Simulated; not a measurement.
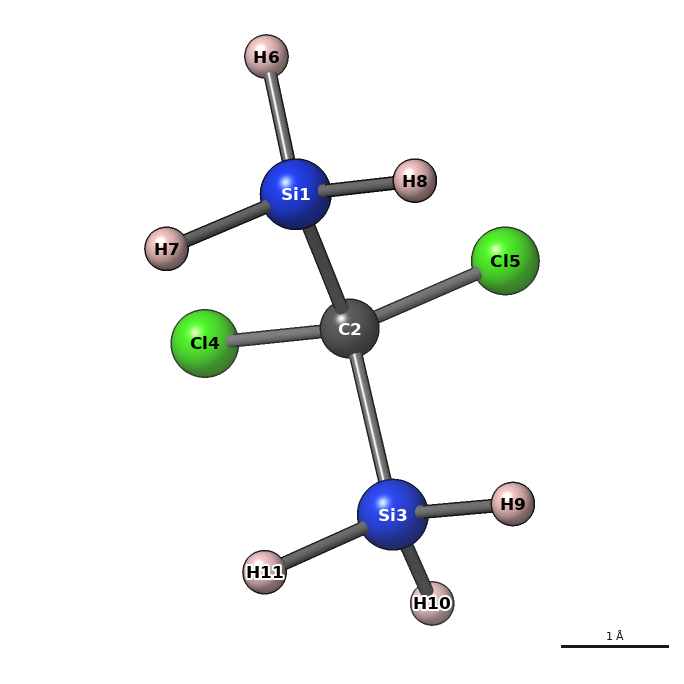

The view is orthographic, and the bar gives the scale. Computed geometry: PBE0-D4/def2-TZVP optimisation. No frequency run is at hand to confirm it as a minimum.

Reconstruct the coordinates (Å) as seen: x to the right, y up, z towards the viewer, origin at the mean of the atomic positions.

```xyz
11
CH6Cl2Si2
Si  -0.47   1.43   0.66
C    0.03   0.17  -0.66
Si   0.44  -1.58  -0.04
Cl  -1.32   0.02  -1.82
Cl   1.50   0.80  -1.48
H   -0.75   2.72   0.00
H   -1.68   0.91   1.35
H    0.65   1.55   1.63
H    1.57  -1.48   0.92
H    0.81  -2.41  -1.21
H   -0.76  -2.12   0.64
```

The PBE0-D4/def2-TZVP relaxation behind this (11 atoms in its input) took 35 s of wall time on 4 threads of Arm Neoverse V1. The host was shared, so the time is rough. The program was a development build.
